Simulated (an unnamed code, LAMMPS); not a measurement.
# Glassy 73SiO2-27K2O (mol %) (90 atoms): support functions against a reference, part 2 of 2

Aim: test how closely localised support functions follow the reference on glassy 73SiO2-27K2O (mol %) (90 atoms), and at what cost. A setting counts as converged where the r.m.s. difference of forces stays under 1 % of the r.m.s. force.

unnamed code; Kohn-Sham DFT, PBE, PAW (set soft_2), plane waves.

The cell: 22 Si, 16 K and 52 O. The quench rate of 50 K/ps is orders of magnitude faster than experiment. The starting topology of bonds comes from the classical model. The Brillouin zone is sampled at Γ only, in a cell whose shortest periodic width is 11 Å.

So far. Step 4 (Support functions low): Forces differ from the reference by 0.54 meV/Å r.m.s., 0.040 % of their size, well within a tolerance of 1 %; the energy by -4.3 meV/atom. It took 4.4 min and 13 cycles; the reference's time can't be set against it, since the two runs asked for unlike analyses.

**5. Support functions medium**

With localised support functions most steps grow linearly with size, though the diagonalisation grows faster unless the density matrix is cut; this run measures error and cost at this size. Besides, the program derives a nominal cutoff of 464 eV for this run, against the reference's 420.

This step: Kohn-Sham DFT, PBE, PAW (set soft_2), localised support functions (medium) (unnamed code).

input.yaml reads:

```yaml
crystal:
  lattice:
    - [11.31878, 0.0, 0.0]
    - [0.0, 11.31878, 0.0]
    - [0.0, 0.0, 11.31878]
  atoms:
    [... the 90 atom lines of step 3 ...]
kpoints:
  mp_grid: { grid: [1, 1, 1] }
hamiltonian:
  xc: pbe
scf:
  occupations: { method: gaussian, width: 0.05 }
  eigensolver: { kind: { support_functions: { accuracy: medium } } }
  max_iter: 150
output:
  forces: true
  eigenvalues: true
```

Launch:

```
$ dft run input.yaml --threads 4 --pin off --max-ram 8192MiB --backend cpu --events-out ev --progress --plain --runs-dir out
```

Numbers of over 12 decimals in the logs are rounded to 6 here.

What it wrote:

```text
[...]
Warning: basis.ecutwfc = 464 eV, auto-derived: no grid that the accuracy of the support functions lays serves the files at the lower one that their records recommend; a deck with other species or settings can derive another value
[...]
Crystal: 90 atoms, lattice volume = 1450.103 Å³
Basis set: ecut = 464 eV, 32987 PW (Γ), exchange–correlation on 180×180×180 points (8 copies of the dense FFT grid, shifted against one another)
Bands: 327, of which v1, the nominal top of the filled ones, is band 272 counted from 1 (271 counted from 0)
Symmetry: 1 space group operations
k-points: 1
[...]
SCF iter   1: F=—  HF=-68181.127761 eV  |F-HF|=—  |Δ(HF+E_count)|=         —  Δρ=8.66e-2  dr2=1.43e2  ethr=1.00e-1
[...]
SCF iter  13: F=—  HF=-68187.099343 eV  |F-HF|=—  |Δ(HF+E_count)|=   1.88e-3  Δρ=1.67e-5  dr2=6.90e-6  ethr=5.79e-9  κ⁻¹=2.9e-5(r=7)
SCF iter  14: F=-68187.100907 eV  HF=-68187.100907 eV  |F-HF|=6.85e-7  |Δ(HF+E_count)|=   1.56e-3  Δρ=7.36e-6  dr2=1.46e-6  ethr=1.27e-9
SCF 1 converged in 14 iterations: F = -68187.123490 eV  dr2 = 1.46e-6
[...]
SCF converged after 14 iterations
[...]
Free energy (F): -68187.123490 eV
[...]
Internal energy: -68187.123490 eV  (E = F + TS)
E sigma→0 (E₀):  -68187.123490 eV
Fermi energy:    5.634403 eV
[...]
Σ components = -68187.123490   (vs F -68187.123490, Δ=0.00e0)
--- Forces (eV/Å), atoms counted from 1 ---
  atom   1  Si    -0.41914905     1.68135392     2.38897696
  atom   2  Si     0.73207334     0.98239257     0.43823780
  atom   3  Si     1.39752753    -1.04853045     2.67179237
  atom   4  Si     1.01576312     1.83217349    -5.00443634
[...]
atom  90  O     -2.58316443     1.54070861    -1.16038316
  max |Σ_I F_I| component: 2.22e-3 eV/Å
--- Band table (eV) ---
[...]
```

Elapsed: 4.2 min, on 4 threads of AMD EPYC 7R43, shared host; peak memory 5 GiB; 16 min of CPU time.

Keys that differ from the reference: support_functions.accuracy = "medium" and scf.max_iter = 150.

Forces differ from the reference by 0.48 meV/Å r.m.s., 0.035 % of their size, well within a tolerance of 1 %; the energy by -4.3 meV/atom. It took 4.2 min and 14 cycles; the reference's time can't be set against it, since the two runs asked for unlike analyses.

**6. Support functions medium, radius 3.21 Å**

The radius confines each support function; a larger one gives more freedom and more work per atom.

input.yaml, the sections that differ from step 5:

```yaml
scf:
  occupations: { method: gaussian, width: 0.05 }
  eigensolver: { kind: { support_functions: { accuracy: medium, radius: 3.21 } } }
  max_iter: 150
# crystal, kpoints, hamiltonian, output: as in step 5
```

What it wrote:

```text
Warning: scf.eigensolver.kind.support_functions: disabling space-group detection — the functions' gradient is summed over unrotated k-points, so no spatial operation reduces the k-mesh or symmetrises the density; time reversal is kept, so that k and −k are solved as one point where they differ and the mesh holds both, and exact exchange and, on two spinor components, a DFT+U term hold to it where the run has them: [...]
Warning: basis.ecutwfc = 464 eV, auto-derived: no grid that the accuracy of the support functions lays serves the files at the lower one that their records recommend; a deck with other species or settings can derive another value
settings of this run that can trade accuracy for cost: scf.eigensolver.kind.support_functions [...]
Engine: dft, x86_64-unknown-linux-gnu
Pseudopotentials: kind: paw
Pseudopotential: Si, paw, valence charge 4, recommended cutoff 420 eV (normal), Si.paw
Pseudopotential: K, paw, valence charge 9, recommended cutoff 420 eV (normal), K.paw
Pseudopotential: O, paw, valence charge 6, recommended cutoff 420 eV (normal), O.paw
[... 5 lines on functional and potentials left out ...]
Error: SCF: the radius of support functions is under 3.60 Å, the least for these sites at the functions' level (scf.eigensolver.kind.support_functions.accuracy). Use scf.eigensolver.kind: auto, or type scf.eigensolver.kind.support_functions.radius at least as long, [...]
```

Run time: 5.3 s. Hardware: 4 threads; peak memory 0.35 GiB.

The program refuses radii under 3.60 Å for these atoms at this level.

**7. All settings compared**

Differences are against the plane-wave reference (Kohn-Sham DFT, PBE, PAW (set soft_2), plane waves), whose r.m.s. force component is 1.37 eV/Å. Energies are set beside the reference only for runs with its functional, potentials and electron count. Times are for 4 threads of AMD EPYC 7R43, shared host. The reference's time includes the DOS, ELF, the stress and grids, which some other runs skip.

```csv
run,"Δ force, r.m.s. (meV/Å)",share of r.m.s. force (%),Δ energy (meV/atom),Δ gap (eV),cycles,time,host memory (GiB)
reference,-,-,-,-,9,27 s,1.8
support functions low,0.541,0.0396,-4.32,5.0e-4,13,4.4 min,4.9
support functions medium,0.479,0.0351,-4.32,-3.0e-4,14,4.2 min,5.0
```

**8. What the reference run shows**

The comparisons rest on this run, so its electronic structure is set out here.

Length of the force by element:

```csv
element,coordination,atoms,mean length of the force (eV/Å),spread,least,most
K,all,16,0.756,0.395,0.377,1.85
O,all,52,2.09,1.03,0.521,5.24
Si,all,22,2.72,1.45,1.20,5.80
```

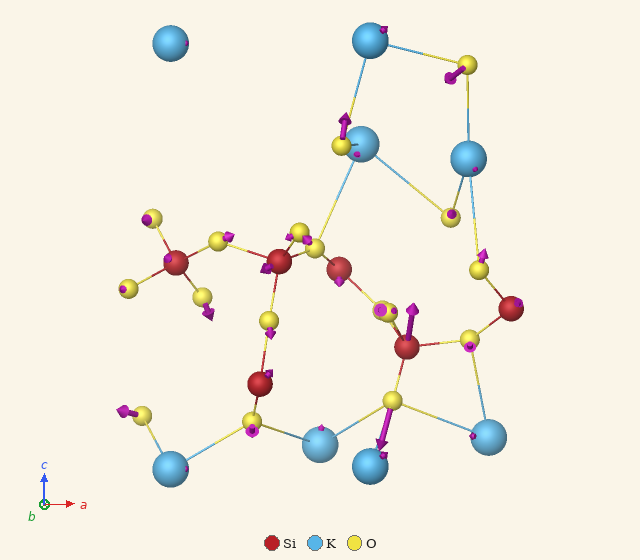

Forces as arrows; the longest in the cell is 5.80 eV/Å. Drawn is a stretch of 10 Å of the 11 Å that the cell measures along a and a slice 4 Å thick, seen along the normal of the ac plane. Bonds to atoms that aren't drawn are left out.

Löwdin charges by element (they lack the spilled electrons, 0.067 e an atom on average):

```csv
element,coordination,atoms,mean charge (e),spread,least,most
K,all,16,0.870,0.009,0.857,0.887
O,all,52,-0.871,0.0798,-1.01,-0.791
Si,all,22,1.70,0.0566,1.60,1.78
```

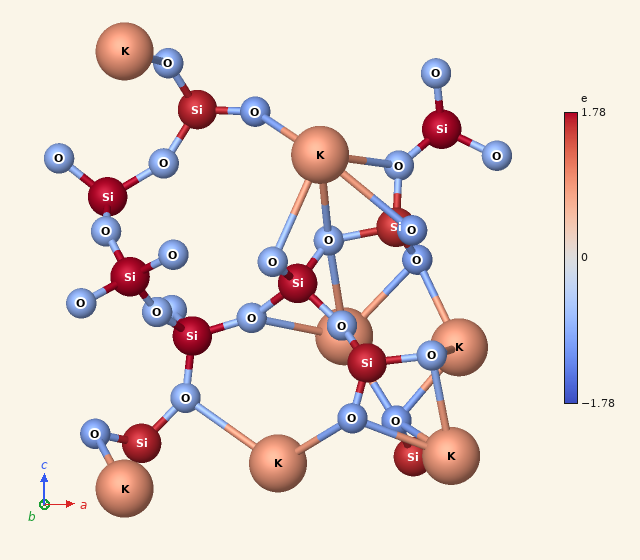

Atoms coloured by Löwdin charge. Drawn is a slice 5 Å thick, seen along the normal of the ac plane.

Density of states as counts of states in windows of 1 eV (from the Fermi level), total and the larger projections:

```csv
from (eV),to (eV),total,O p,Si p,K p
-18,-17,6.8,0.1,0.9,0.1
-17,-16,0.8,0.0,0.1,0.0
-16,-15,11.5,0.1,0.0,11.3
-15,-14,67.3,0.5,0.1,66.2
-14,-13,17.1,0.2,0.1,16.8
-13,-12,4.0,2.6,0.2,0.0
-12,-11,8.7,5.8,0.6,0.0
-11,-10,12.4,8.6,1.3,0.0
-10,-9,18.3,13.6,2.9,0.0
-9,-8,20.3,15.5,3.8,0.0
-8,-7,14.7,11.6,2.3,0.0
-7,-6,35.1,29.9,2.6,0.1
-6,-5,52.6,46.4,2.7,0.2
-5,-4,56.5,51.7,1.8,0.2
-4,-3,47.6,44.3,1.4,0.2
-3,-2,31.3,29.5,0.8,0.1
-2,-1,10.3,9.7,0.2,0.0
-1,0,0.3,0.3,0.0,0.0
0,1,0.9,0.0,0.0,0.0
1,2,2.8,0.1,0.1,0.0
2,3,9.3,0.6,0.5,0.1
3,4,18.7,1.0,2.5,0.0
4,5,36.6,1.9,6.7,0.0
```

Between -26 and -18 eV lie 96 more states.

The stored curve holds about 512 of the 544 electrons; the rest, give or take the few that broadening carries across the Fermi level, lie in deeper levels below its range.

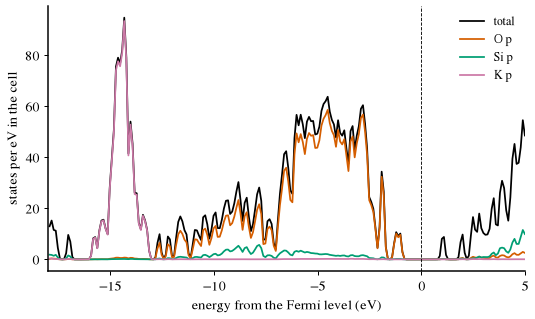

Total and projected density of states, with the broadening of the input.

The levels nearest the highest filled one (over half full), pooled over k-points and spins:

```csv
level less the highest filled one (eV),occupation
-0.912,2
-0.858,2
-0.823,2
-0.806,2
-0.201,2
0,2
2.08,0
2.99,0
3.48,0
3.58,0
3.79,0
3.87,0
```

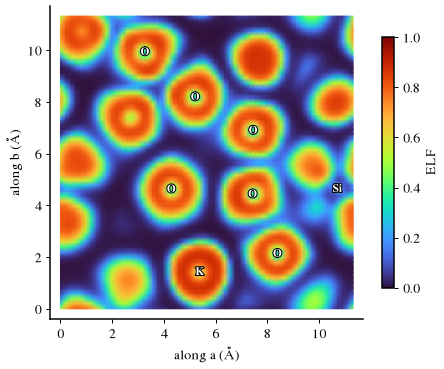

ELF in the ab plane at fractional z = 0.358, with atoms of Si and K and O within 0.2 Å of it. It is the smooth field of the valence electrons, not physical close to the nuclei. The map starts off the cell's origin, so that atoms lie inside it.

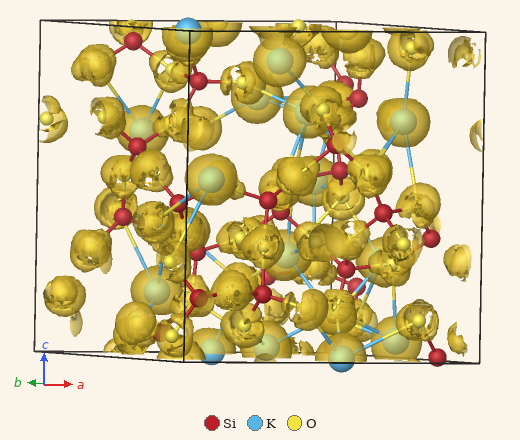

Surface of ELF = 0.81. Bonds to atoms that aren't drawn are left out.

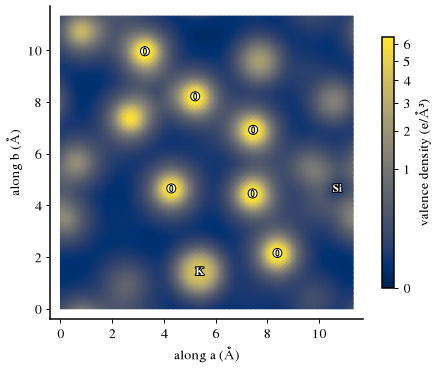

Valence density in the ab plane at fractional z = 0.358, with atoms of Si and K and O within 0.2 Å of it. It is the smooth field of the valence electrons, not physical close to the nuclei. The map starts off the cell's origin, so that atoms lie inside it. The colour scale is stretched toward low values.

Mean Löwdin charges: K +0.87, O -0.87, Si +1.70 e (they miss 1.1 % of the electrons, so they add up to more than the cell's charge).

**9. Local order**

These statistics describe the geometry on which the runs were made.

Density 2.38 g/cm³, 16.11 Å³ an atom.

Pair distribution functions g(r), in bins of 0.2 Å:

```csv
r (Å),total,O-O,O-Si,O-K,Si-Si,Si-K,K-K
1.40,0.13,0.00,0.46,0.00,0.00,0.00,0.00
1.60,4.46,0.00,15.75,0.00,0.00,0.00,0.00
1.80,0.23,0.00,0.83,0.00,0.00,0.00,0.00
2.00,0.00,0.00,0.00,0.00,0.00,0.00,0.00
2.20,0.00,0.00,0.00,0.00,0.00,0.00,0.00
2.40,0.19,0.56,0.00,0.00,0.00,0.00,0.00
2.60,2.45,5.77,0.00,2.46,0.00,0.00,0.66
2.80,1.02,1.81,0.00,2.04,0.00,0.00,0.00
3.00,0.83,0.29,0.16,1.83,3.90,0.18,2.02
3.20,0.93,0.54,0.53,1.10,4.25,0.64,2.17
3.40,0.85,0.70,0.70,0.71,0.64,2.54,0.40
3.60,0.99,0.65,1.24,0.80,0.00,2.79,0.71
3.80,1.13,0.89,1.79,0.67,0.16,1.79,0.64
4.00,1.11,0.58,1.83,0.56,0.90,1.96,1.96
4.20,1.12,0.78,2.04,0.47,0.94,1.03,1.55
4.40,0.94,0.73,1.09,1.07,1.35,0.50,1.40
4.60,0.97,0.91,0.77,1.41,0.68,0.92,1.28
4.80,1.09,1.50,0.57,1.50,0.82,0.43,1.36
5.00,1.05,1.44,0.64,1.22,1.05,0.58,0.55
5.20,1.12,1.67,0.52,1.28,1.22,0.61,0.67
5.40,0.90,1.04,0.85,0.88,1.30,0.50,0.46
5.60,0.87,0.66,0.91,0.84,1.13,1.37,0.87
```

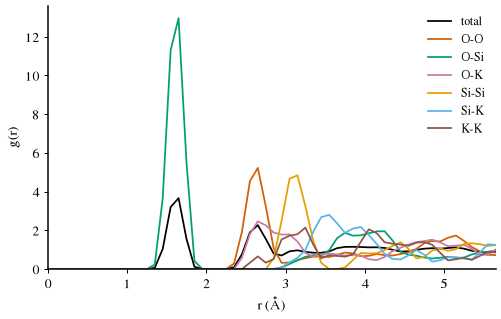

Pair distribution functions, lightly smoothed.

The surroundings of Si19, which bears the longest force, nearest first, numbered as they follow in the input and with coordinates relative to it.

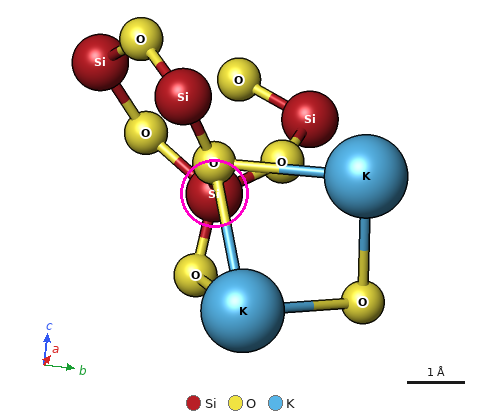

The atoms of the table, within 3.6 Å (arrows a, b, c point along x, y, z); some may hide others; the central atom is ringed.

```csv
atom,x,y,z,distance (Å),Löwdin charge (e),Fx,Fy,Fz (eV/Å)
Si19,0.00,0.00,0.00,0.00,1.70,0.44,-3.42,4.66
O71,-0.39,-0.11,-1.42,1.48,-0.95,-1.35,0.04,-5.07
O85,-0.57,1.19,0.87,1.58,-0.82,-0.09,2.20,-0.13
O70,1.65,-0.25,0.21,1.68,-0.83,0.14,1.52,-1.11
O84,-0.59,-1.27,1.02,1.73,-0.81,0.39,0.43,0.08
Si4,0.21,-2.32,1.99,3.06,1.72,1.02,1.83,-5.00
Si14,-1.68,1.71,1.92,3.07,1.75,-0.05,-0.89,-1.04
Si2,2.69,-1.06,1.09,3.09,1.75,0.73,0.98,0.44
K38,2.21,0.51,-2.46,3.35,0.86,-0.70,0.40,0.03
O67,1.79,-1.83,2.19,3.37,-0.82,0.44,-0.37,1.73
O61,0.95,2.75,-1.74,3.39,-1.01,-0.75,-1.68,0.85
K30,2.54,2.35,0.19,3.47,0.86,0.66,0.25,0.25
O76,-2.41,0.45,2.60,3.57,-0.80,-0.96,-0.77,1.04
```

**10. Summary of results**

```yaml
free_energy_per_atom: -757.6304 eV/atom
pressure: 5.53 GPa
r_m_s_force_component: 1.365 eV/Å
spacing_of_highest_filled_and_lowest_empty_level: 2.078 eV
wall_time_of_the_3_dft_runs: 9 min
```

**Reading.** Against plane waves at 420 eV, the forces differ by 0.48 meV/Å (0.035 %) with support functions medium. At 90 atoms the fastest of the runs at a preset level, support functions medium, takes roughly 9.3 times the time of plane waves (whose run also made extra analyses, so the like-for-like ratio is larger), in 14 SCF cycles against 9. Differences between support functions and plane waves include what basis error the plane-wave run still has.

The highest filled and lowest empty levels differ by 2.08 eV (at Γ alone); a semilocal functional tends to put such gaps too low. In a disordered cell it changes from sample to sample, and tail or defect levels can set it.

**Limits.** The force components of 1.4 eV/Å r.m.s. reflect the temperature of the frame as well as the gap between the generating potential and DFT. The stress is far from hydrostatic: its diagonal is 4.0, 7.2, 5.5 GPa, compression counted positive. The pressure of 5.5 GPa is that of one thermal frame, in which the classical model's bond lengths enter as well as the volume, without the kinetic term.

[Logs are printed without paths, hosts, clocks, repeated set-up lines and the standing remarks that a program may print on its own settings, such as how far it seeks lower states.]

[Hosts, paths, dates, database ids (printed as entryN), source tags and the programs' standing remarks are cut or masked in the printed files.]
